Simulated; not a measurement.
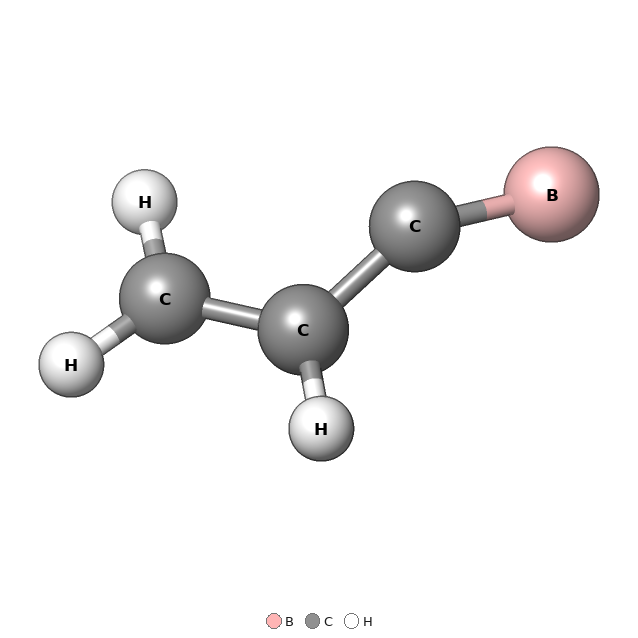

Computed geometry: PBE0-D4/def2-TZVP optimisation. No frequency run is at hand to confirm it as a minimum. Method: RKS PBE0-D4/def2-TZVPP.

**Give the LUMO energy (Kohn–Sham orbital) at this level.**

−4.56 eV.

**Give the dispersion correction at this level.**

−10.0 kJ/mol.

**What is the HOMO energy (Kohn–Sham orbital)?**

−6.48 eV.

Cost: the PBE0-D4/def2-TZVPP run behind this (7 atoms in its input) needed 3.1 s of wall time on 2 threads of Arm Neoverse V1. The host was shared, so the time is rough. The program was a development build.
